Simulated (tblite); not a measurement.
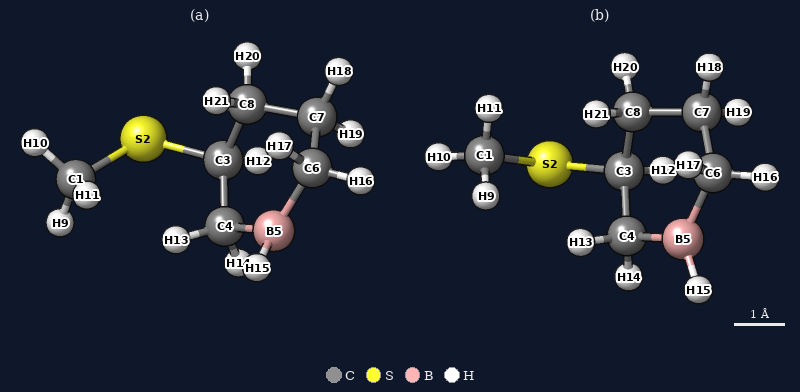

The structure of C6H13BS before (left) and after (right) a relaxation, at one scale.

The picture is a ball-and-stick view, seen at a tilt.

Level of theory: GFN2-xTB geometry optimisation, gas phase in tblite 0.8.0. 

Question: Summarise the run.

Answer: Over 139 geometry steps the energy falls by 20.1 kcal/mol. The atom that moves furthest after the best rigid fit is H11 (1.84 Å). Largest moves by element: H 1.84 Å, S 0.69 Å, C 0.52 Å, B 0.26 Å. Some distances before and after: S2–C3 1.791 → 1.842 Å, C1–H10 1.116 → 1.085 Å, B5–H15 1.201 → 1.172 Å, C6–H17 1.124 → 1.098 Å. Among the angles between lasting bonds that change: C1–S2–C3 115.0° → 102.8°, C6–B5–H15 112.5° → 120.5°, H16–C6–H17 112.1° → 104.8°. Groups turn about S2–C3 by about 45°, C1–S2 by about 45°, C3–C4 by about 25°. Cost: 3.5 s on 1 thread of Intel(R) Xeon(R) Processor @ 2.50GHz (shared host).
